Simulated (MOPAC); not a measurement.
# CH8N2OSi (SMILES CO[SiH](N)N): MNDOD

What is the adiabatic ionisation energy of CH8N2OSi at MNDOD? 

The calculation is run with MOPAC 23.2.5.

2 further runs of the same task are left out: 1 that didn't finish, 1 set aside as unsound or not needed.

## Step 1: The molecule

CH8N2OSi has 13 atoms, charge 0, and is taken as a singlet. As SMILES, `CO[SiH](N)N`. All atoms were displaced at random from a relaxed shape. The run starts from this shape.

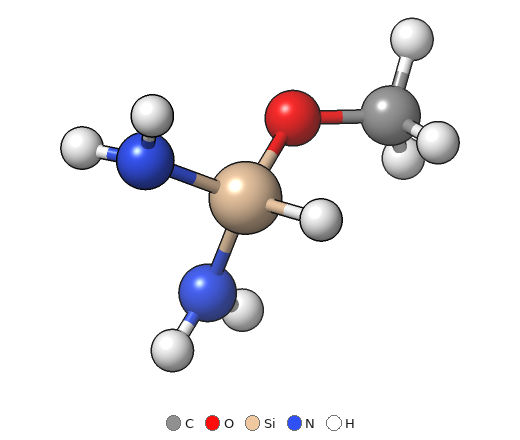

The structure, seen from a chosen angle (carbon grey, oxygen red, silicon light orange, nitrogen blue, hydrogen white).

## Step 2: A geometry optimisation at MNDOD

Contents of input.mop:

```
MNDOD CYCLES=300 GRADIENTS GNORM=0.01 DISP BONDS EF AUX(PRECISION=6) T=10M THREADS=1
CH8N2OSi

C     -1.754883     0.739038     0.880790
O     -1.061707    -0.147669     0.060834
Si     0.562184    -0.283866     0.001446
N      1.169513    -1.807790    -0.460319
N      1.109912     0.795385    -1.177794
H     -2.747984     0.311907     1.134387
H     -1.940825     1.691077     0.373081
H     -1.219513     0.930878     1.812806
H      1.051612    -0.042351     1.379559
H      1.034339    -2.142306    -1.404575
H      1.174843    -2.580760     0.198680
H      0.610176     1.645294    -1.365803
H      2.064442     0.879892    -1.455762
```

Launch:

```
$ mopac input.mop
```

input.out:

```text
MOPAC v23.2.5
MNDOD CALCULATION RESULTS
[...]
 *  GNORM      - EXIT WHEN GRADIENT NORM DROPS BELOW 0.010
[...]
           Empirical Formula: C H8 N2 O Si  =    13 atoms
      MOLECULAR POINT GROUP   :   C1
[...]
 CYCLE:     1 TIME:   0.008 TIME LEFT: 10.00M  GRAD.:   166.778 HEAT: -81.10572
[...]
 CYCLE:   100 TIME:   0.008 TIME LEFT:  9.99M  GRAD.:     0.040 HEAT: -95.39117
[...]
     SCF FIELD WAS ACHIEVED
[...]
                              SUM =        -95.39117 KCAL/MOL = FINAL HEAT OF FORMATION
          TOTAL ENERGY            =      -1067.26778 EV
          ELECTRONIC ENERGY       =      -3514.33639 EV
          CORE-CORE REPULSION     =       2447.06861 EV
          COSMO AREA              =        131.79 SQUARE ANGSTROMS
          COSMO VOLUME            =        119.27 CUBIC ANGSTROMS
          GRADIENT NORM           =          0.04045          =       0.01122 PER ATOM
          IONIZATION POTENTIAL    =         10.770753 EV
          HOMO LUMO ENERGIES (EV) =        -10.771  1.845
          NO. OF FILLED LEVELS    =         16
          MOLECULAR WEIGHT        =         92.1725         POINT GROUP:  C1
[...]
                             CARTESIAN COORDINATES
   1    C       -1.884864644     0.742592538     0.875746140
   2    O       -1.014506449    -0.145017308     0.259307928
   3   Si        0.693211464    -0.273951310     0.025411890
   4    N        1.073374345    -1.907421671    -0.508183449
   5    N        1.184788574     0.923935307    -1.165221119
   6    H       -2.895729717     0.267555536     0.938970410
   7    H       -1.988603560     1.695338505     0.295789211
   8    H       -1.562802547     1.007776079     1.915196637
   9    H        1.373273673    -0.062221792     1.256766136
  10    H        0.900662576    -2.235256328    -1.438484024
  11    H        1.152754491    -2.681549824     0.121808627
  12    H        0.560199009     1.427062776    -1.761371918
  13    H        2.135584572     1.091948734    -1.424602132
[...]
              NET ATOMIC CHARGES AND DIPOLE CONTRIBUTIONS
  ATOM NO.   TYPE          CHARGE      No. of ELECS.   s-Pop       p-Pop       d-Pop
    1          C           0.292883        3.7071     1.20836     2.49876
    2          O          -0.529563        6.5296     1.75256     4.77701
    3         Si           1.077105        2.9229     0.86974     1.52244     0.53071
    4          N          -0.582185        5.5822     1.51013     4.07206
    5          N          -0.601703        5.6017     1.49722     4.10449
    6          H          -0.005073        1.0051     1.00507
    7          H          -0.030213        1.0302     1.03021
    8          H          -0.028436        1.0284     1.02844
    9          H          -0.281310        1.2813     1.28131
   10          H           0.170627        0.8294     0.82937
   11          H           0.168821        0.8312     0.83118
   12          H           0.175652        0.8243     0.82435
[...]
 DIPOLE           X         Y         Z       TOTAL
 POINT-CHG.    -0.269     0.461    -0.286     0.605
 HYBRID        -0.012    -0.145    -0.630     0.647
 SUM           -0.281     0.315    -0.916     1.009
[...]
 * JOB ENDED NORMALLY *
[...]
```

Wall time 0.67 s (1 thread of AMD EPYC 7R43 (Zen 3), shared host).

Steps, from the record of the run:

```tsv
step	energy from the first frame kept (eV)	largest force (eV/Å)
0	0.0000	4.2909
4	-0.4601	1.4555
8	-0.5051	1.5952
12	-0.5493	0.6729
16	-0.5866	0.3588
20	-0.6050	0.1353
24	-0.6118	0.0646
28	-0.6151	0.0694
32	-0.6169	0.0330
36	-0.6181	0.0227
40	-0.6184	0.0115
44	-0.6185	0.0159
48	-0.6188	0.0178
52	-0.6190	0.0122
56	-0.6190	0.0055
60	-0.6191	0.0070
64	-0.6191	0.0157
68	-0.6193	0.0222
72	-0.6193	0.0204
76	-0.6193	0.0043
80	-0.6193	0.0217
84	-0.6195	0.0214
88	-0.6195	0.0036
92	-0.6195	0.0011
96	-0.6195	0.0017
99	-0.6195	0.0012
```

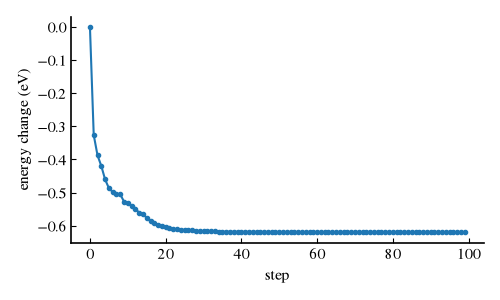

Energy along the run.

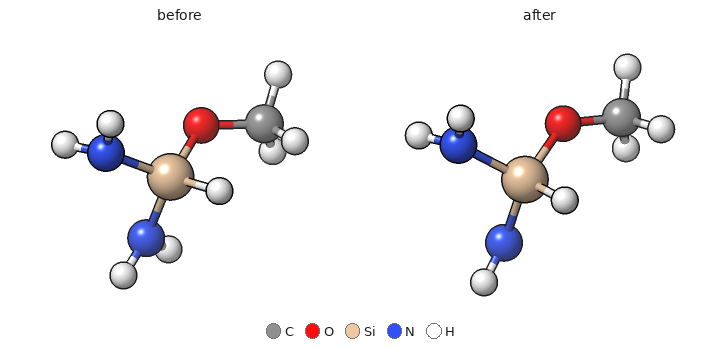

Before and after, at one scale.

After the run. Bond lengths: C1–O2 1.388 Å, O2–Si3 1.728 Å, Si3–N4 1.760 Å, Si3–N5 1.759 Å, C1–H6 1.119 Å, C1–H7 1.120 Å, C1–H8 1.120 Å, Si3–H9 1.423 Å, N4–H10 1.001 Å, N4–H11 1.001 Å, N5–H12 0.999 Å, N5–H13 1.000 Å. Some angles: C1–O2–Si3 136.7°, O2–Si3–N4 108.9°, O2–Si3–N5 108.5°, N4–Si3–N5 111.5°, O2–C1–H6 108.7°, O2–C1–H7 111.8°, O2–C1–H8 112.5°, O2–Si3–H9 110.1°, N4–Si3–H9 107.3°, N5–Si3–H9 110.5°.

## Step 3: The doublet cation: a structure relaxation at MNDOD

Contents of ch8n2osi.mop:

```
MNDOD GNORM=0.05 CYCLES=300 CHARGE=1 DISP UHF AUX(PRECISION=9) THREADS=1
job CH8N2OSi

C -1.884865 1 0.742593 1 0.875746 1
O -1.014506 1 -0.145017 1 0.259308 1
Si 0.693211 1 -0.273951 1 0.025412 1
N 1.073374 1 -1.907422 1 -0.508183 1
N 1.184789 1 0.923935 1 -1.165221 1
H -2.895730 1 0.267556 1 0.938970 1
H -1.988604 1 1.695339 1 0.295789 1
H -1.562803 1 1.007776 1 1.915197 1
H 1.373274 1 -0.062222 1 1.256766 1
H 0.900663 1 -2.235256 1 -1.438484 1
H 1.152754 1 -2.681550 1 0.121809 1
H 0.560199 1 1.427063 1 -1.761372 1
H 2.135585 1 1.091949 1 -1.424602 1
```

Launch:

```
$ mopac ch8n2osi.mop
```

ch8n2osi.out, shortened:

```text
MOPAC v23.2.5
MNDOD CALCULATION RESULTS
[...]
 *  GNORM      - EXIT WHEN GRADIENT NORM DROPS BELOW 0.050
[...]
           Empirical Formula: C H8 N2 O Si  =    13 atoms
      MOLECULAR POINT GROUP   :   C1
[...]
 CYCLE:     1 TIME:   0.023 TIME LEFT:  2.00D  GRAD.:   224.675 HEAT:  138.0657
[...]
 CYCLE:   126 TIME:   0.008 TIME LEFT:  2.00D  GRAD.:     0.099 HEAT:  112.0369
[...]
     SCF FIELD WAS ACHIEVED
[...]
                              SUM =        112.03687 KCAL/MOL = FINAL HEAT OF FORMATION
          TOTAL ENERGY            =      -1058.27302 EV
          ELECTRONIC ENERGY       =      -3469.21633 EV
          CORE-CORE REPULSION     =       2410.94331 EV
          COSMO AREA              =        135.21 SQUARE ANGSTROMS
          COSMO VOLUME            =        121.12 CUBIC ANGSTROMS
          GRADIENT NORM           =          0.09857          =       0.02734 PER ATOM
          IONIZATION POTENTIAL    =         16.227702 EV
          ALPHA SOMO LUMO (EV)    =        -16.228 -4.499
          BETA  SOMO LUMO (EV)    =        -16.266 -6.950
          NO. OF ALPHA ELECTRONS  =         16
          NO. OF BETA  ELECTRONS  =         15
          MOLECULAR WEIGHT        =         92.1725         POINT GROUP:  C1
[...]
                             CARTESIAN COORDINATES
[...]
              NET ATOMIC CHARGES AND DIPOLE CONTRIBUTIONS
  ATOM NO.   TYPE          CHARGE      No. of ELECS.   s-Pop       p-Pop       d-Pop
    1          C           0.293341        3.7067     1.22285     2.48381
    2          O          -0.519764        6.5198     1.73285     4.78691
    3         Si           1.163052        2.8369     0.88539     1.46270     0.48886
    4          N          -0.089720        5.0897     1.61913     3.47059
    5          N          -0.563678        5.5637     1.48930     4.07437
    6          H           0.031132        0.9689     0.96887
    7          H           0.029517        0.9705     0.97048
    8          H           0.004945        0.9951     0.99506
    9          H          -0.213299        1.2133     1.21330
   10          H           0.204862        0.7951     0.79514
   11          H           0.203170        0.7968     0.79683
   12          H           0.229520        0.7705     0.77048
[...]
                    (S**2)  =    0.755824
[...]
 * JOB ENDED NORMALLY *
[...]
```

It took 1 s on 1 thread of AMD EPYC 7R43 (Zen 3), shared host.

Steps, from the record of the run:

```tsv
step	energy from the first frame kept (eV)	largest force (eV/Å)
0	0.0000	8.0050
6	-0.9741	0.9836
12	-1.0285	0.4875
18	-1.0697	0.1165
24	-1.0872	0.0920
30	-1.0984	0.0738
36	-1.1049	0.1060
42	-1.1077	0.0355
48	-1.1154	0.1065
54	-1.1224	0.0696
60	-1.1258	0.0569
66	-1.1264	0.0228
72	-1.1269	0.0093
78	-1.1276	0.0597
84	-1.1283	0.1017
90	-1.1286	0.0385
96	-1.1287	0.0039
102	-1.1286	0.0673
108	-1.1287	0.0081
114	-1.1287	0.0018
120	-1.1287	0.0036
125	-1.1287	0.0021
```

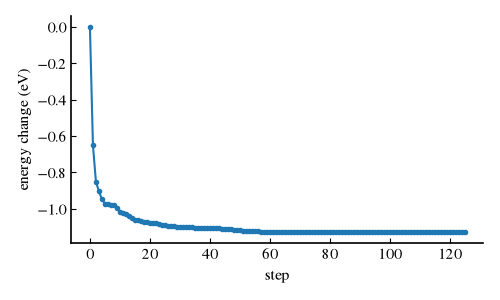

Energy along the run.

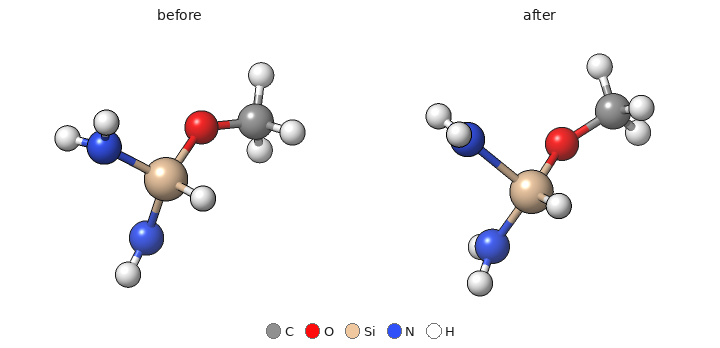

Before and after, at one scale.

After the run. Bond lengths: C1–O2 1.415 Å, O2–Si3 1.661 Å, Si3–N4 2.054 Å, Si3–N5 1.710 Å, C1–H6 1.116 Å, C1–H7 1.116 Å, C1–H8 1.116 Å, Si3–H9 1.400 Å, N4–H10 1.008 Å, N4–H11 1.008 Å, N5–H12 1.008 Å, N5–H13 1.007 Å. Some angles: C1–O2–Si3 144.3°, O2–Si3–N4 99.0°, O2–Si3–N5 115.6°, N4–Si3–N5 102.6°, O2–C1–H6 108.1°, O2–C1–H7 109.1°, O2–C1–H8 111.5°, O2–Si3–H9 120.3°, N4–Si3–H9 96.9°, N5–Si3–H9 116.2°.

## Step 4: Outcome

At MNDOD:

```
                                                               quantity           value
                                  run 1, MNDOD: total energy at the end    -39.22137 Eh
                                            run 1, MNDOD: dipole moment          1.01 D
                                              run 1, MNDOD: HOMO energy       -10.77 eV
                                              run 1, MNDOD: LUMO energy         1.84 eV
                                            run 1, MNDOD: HOMO–LUMO gap        12.62 eV
                                        run 1, MNDOD: heat of formation  -95.4 kcal/mol
                                doublet cation: total energy at the end    -38.89082 Eh
                             doublet cation: HOMO energy (over α and β)       -16.23 eV
                             doublet cation: LUMO energy (over α and β)        -6.95 eV
                                      doublet cation: heat of formation  112.0 kcal/mol
                                                   doublet cation: ⟨S²⟩           0.756
adiabatic ionisation energy (to the doublet cation, no zero-point term)        8.995 eV
```

**Reading.** The adiabatic ionisation energy (to the doublet cation, no zero-point term) is 8.99 eV (868 kJ/mol). The optimisation (run 1, MNDOD) took 99 steps and changed the energy by -0.619 eV. The optimisation (doublet cation) took 125 steps and changed the energy by -1.129 eV.
